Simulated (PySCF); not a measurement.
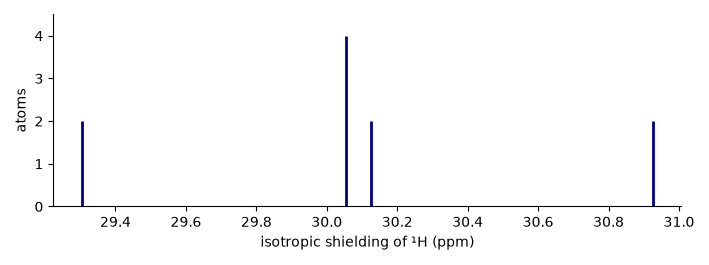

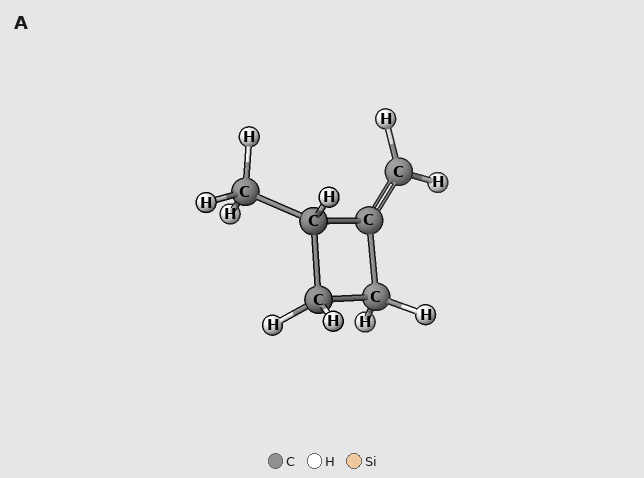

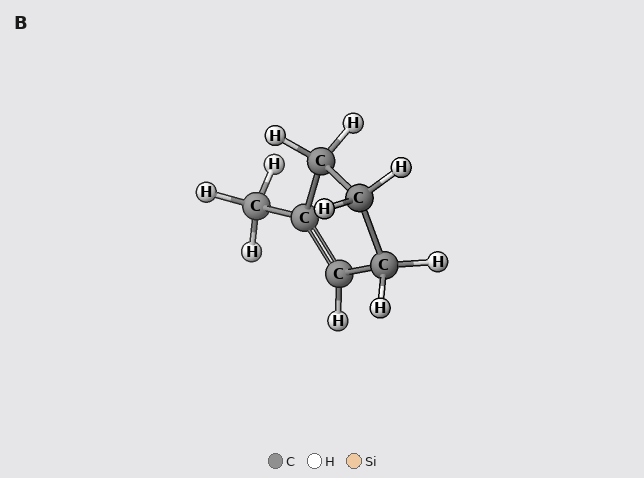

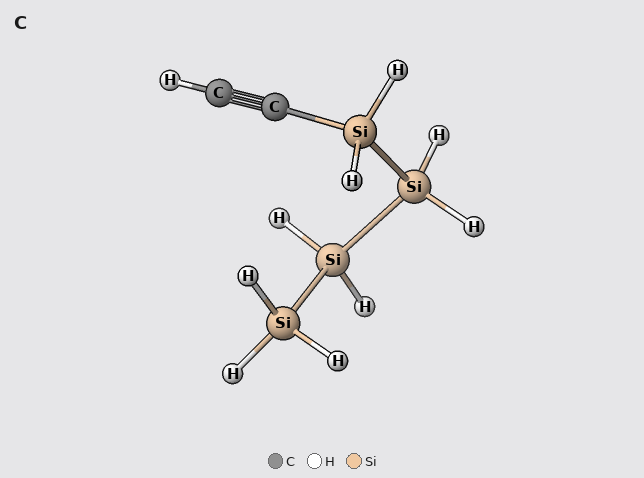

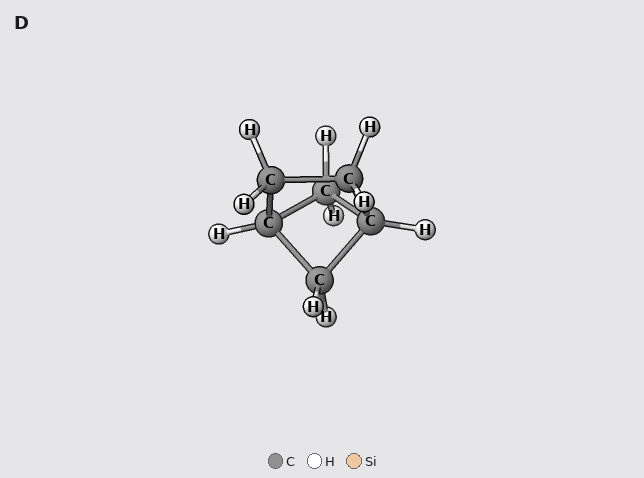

The sticks are computed shieldings of one of the molecules, for one fixed geometry (GFN2-xTB) with near-equal lines merged to their mean. Low shielding means a high chemical shift. Method: GIAO PBE0/pcSseg-1 NMR shielding, non-relativistic, gas phase (PySCF 2.14.0).

Match the spectrum to a structure.

D, `C1C[C@H]2C[C@@H]1C2`. Its 10 H atoms give lines at 29.30 (2 atoms), 30.05 (4 atoms), 30.13 (2 atoms), 30.93 (2 atoms) ppm.

Cost: 4 timed runs behind this (PBE0/pcSseg-1 NMR shielding; inputs of 16 atoms) took 16 to 23 s of wall time each, on one thread (processor not recorded).
